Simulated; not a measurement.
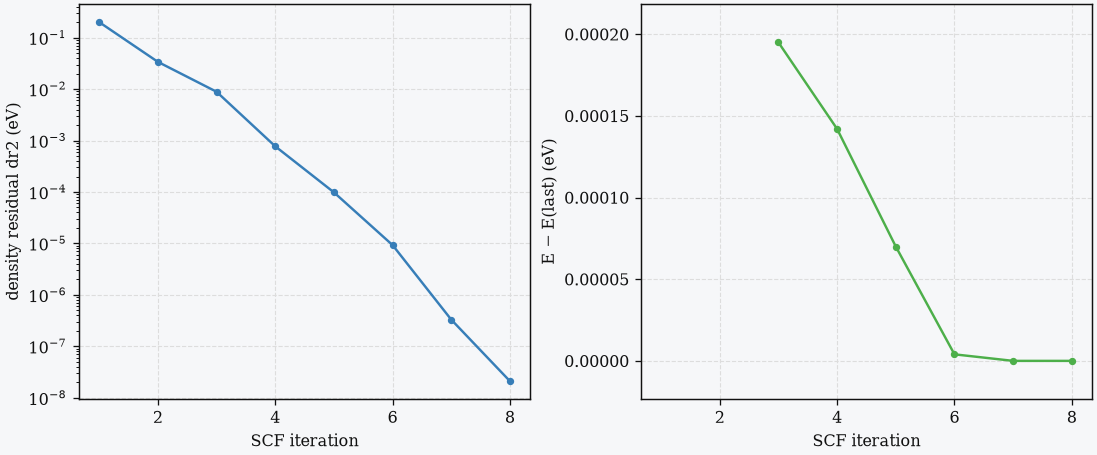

The plot shows the SCF iterations of a calculation: density residual dr2, Harris–Foulkes energy less its last value. The starting density is a sum of atomic densities corrected by a trained network. The first two energies lie far off the scale and aren't drawn.

Sr₂CN₂F₂ (7 atoms in the cell), run with an electronic-structure code.

```
crystal:
  lattice:
    - [0.0, 3.867547, 0.0]
    - [4.377467, -1.933774, 0.0]
    - [0.89965, 0.0, -6.534515]
  atoms:
    - { symbol: "N", position: [0.1156, 0.2312, 0.5542] }
    - { symbol: "N", position: [0.8844, 0.7688, 0.4458] }
    - { symbol: C, position: [0.0, 0.0, 0.5] }
    - { symbol: F, position: [0.37041, 0.74082, 0.85173] }
    - { symbol: F, position: [0.62959, 0.25918, 0.14827] }
    - { symbol: Sr, position: [0.31766, 0.63532, 0.27079] }
    - { symbol: Sr, position: [0.68234, 0.36468, 0.72921] }
  symmetry: { tolerance: 0.0003 }
kpoints:
  mp_grid: { grid: [1, 1, 1], shift: [0, 0, 0] }
magnetization:
  spin_polarized: false
scf:
  occupations: { method: fermi_dirac, width: 0.0274 }
  max_iter: 80
hamiltonian:
  pseudopotentials: { kind: paw }
  xc: pbe
basis:
  ecutwfc: 420
output:
  forces: true
  stress: true
  eigenvalues: true
```

Command:
```bash
dft run input.yaml --threads 1 --pin off --max-ram 2560MiB --backend cpu --events-out ev --progress --plain --runs-dir out
```

> How did this run end?

The run converged; it took 8 iterations. The residual falls at every step.

> Read the residual at the first and at the last step drawn.

It starts near 0.2 and ends near 2 × 10⁻⁸ eV.

> Is anything amiss with this input?

The input holds a fault (one k-point for a small cell). The SCF closed all the same, which doesn't make the results meaningful for the real system.

Run time: the run behind this (7 atoms in its input) took 0.83 s of wall time on one thread (processor not recorded). The program was a development build.
